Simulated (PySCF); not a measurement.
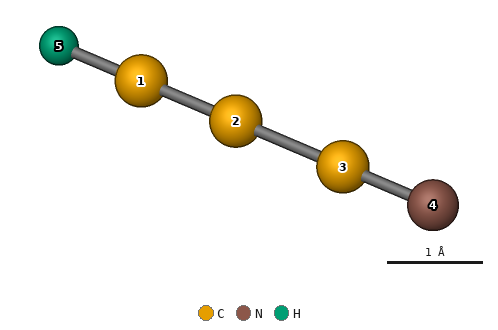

Fig. 1: The starting structure (ball-and-stick view, seen at an oblique angle; atoms are numbered from 1 in the order of the input).

## Run report: C₃HN, geometry relaxation

C₃HN (cyanoacetylene), SMILES C#CC#N, computed with PBE0-D3(BJ)/def2-SVP geometry optimisation, gas phase (PySCF 2.14.0).

### What the program printed
```
step   0  E = -169.23908992  max force = 0.035055
step   1  E = -169.24035886  max force = 0.003509
step   2  E = -169.24036520  max force = 0.000107
optimisation converged
```

### Trajectory as extended XYZ (Å, eV, eV/Å), 3 frames, from step=0 to step=2
```
5
Properties=species:S:1:pos:R:3:forces:R:3 step=0 energy=-4605.23021
C    -1.2728   -0.1730    0.0053    0.1690   0.0263   0.0040
C    -0.0800   -0.0101    0.0182    0.2759   0.0356   0.0006
C     1.2728    0.1740    0.0320   -1.1387  -0.1541  -0.0112
N     2.4103    0.3288    0.0437    1.8026   0.2438   0.0192
H    -2.3131   -0.3141   -0.0047   -1.1088  -0.1516  -0.0125
5
Properties=species:S:1:pos:R:3:forces:R:3 step=1 energy=-4605.26473
C    -1.2795   -0.1722    0.0049   -0.1804  -0.0254  -0.0029
C    -0.0784   -0.0103    0.0174    0.0595   0.0095   0.0024
C     1.2859    0.1742    0.0323    0.0086   0.0010  -0.0016
N     2.4373    0.3299    0.0447    0.0036  -0.0009   0.0012
H    -2.3483   -0.3170   -0.0063    0.1087   0.0157   0.0009
5
Properties=species:S:1:pos:R:3:forces:R:3 step=2 energy=-4605.26491
C    -1.2806   -0.1714    0.0042    0.0024   0.0008   0.0006
C    -0.0788   -0.0100    0.0176   -0.0031  -0.0012  -0.0006
C     1.2859    0.1732    0.0328    0.0037   0.0018   0.0000
N     2.4375    0.3279    0.0457   -0.0055  -0.0024   0.0006
H    -2.3469   -0.3149   -0.0074    0.0025   0.0010  -0.0007
```

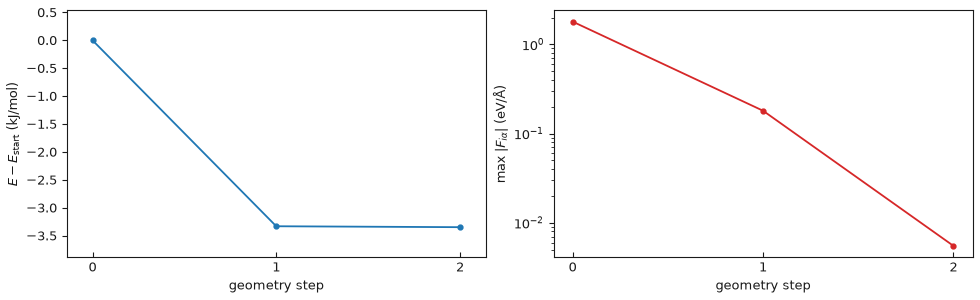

Fig. 2: Progress of the relaxation, step by step (steps are counted from 0).

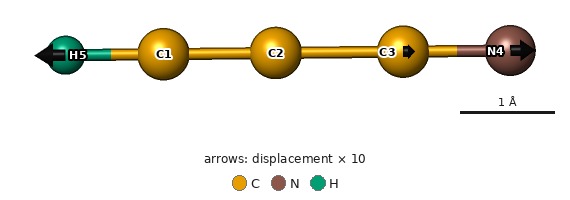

Fig. 3: The starting structure with the displacements as black arrows, magnified 10 times (ball-and-stick view, seen at a tilt). The two geometries are laid on each other by the best rigid fit. After 2 geometry steps the energy has fallen by 3.35 kJ/mol. Largest force component: 1.8 eV/Å at the start, 0.0055 eV/Å at the end. The largest move after the best rigid fit is that of H5, 0.034 Å. By element the largest moves are H 0.034 Å, N 0.027 Å, C 0.013 Å. Among the contacts that change: C1–H5 1.050 → 1.076 Å, C3–N4 1.148 → 1.162 Å, C2–C3 1.365 → 1.377 Å, C1–C2 1.204 → 1.213 Å. (Atoms are counted from 1 in the order of the input.)

This output came from the following input.

### The input
```
{"job": {"xc": "PBE0", "basis": "def2-SVP", "d3": "d3bj", "grid": 1, "kind": "geom"}, "charge": 0, "multiplicity": 1}
C     -1.272807    -0.173006     0.005306
C     -0.079999    -0.010069     0.018183
C      1.272818     0.174017     0.032034
N      2.410288     0.328848     0.043671
H     -2.313055    -0.314085    -0.004704
```

The first line tells a small driver script what to run in PySCF; the rest is the geometry in Å.

Command:
```bash
OMP_NUM_THREADS=1 python <driver script> task.json out
```

### Summary

- outcome: converged
- total energy: −169.240365 hartree
- dipole moment: 3.77 D
- point group: Cinfv
- hardware: 1 CPU thread, shared host
- wall time: 2.8 s
- peak memory: 0.28 GiB

Hardware used: one thread of Arm Neoverse V1. The machine was shared with other jobs.
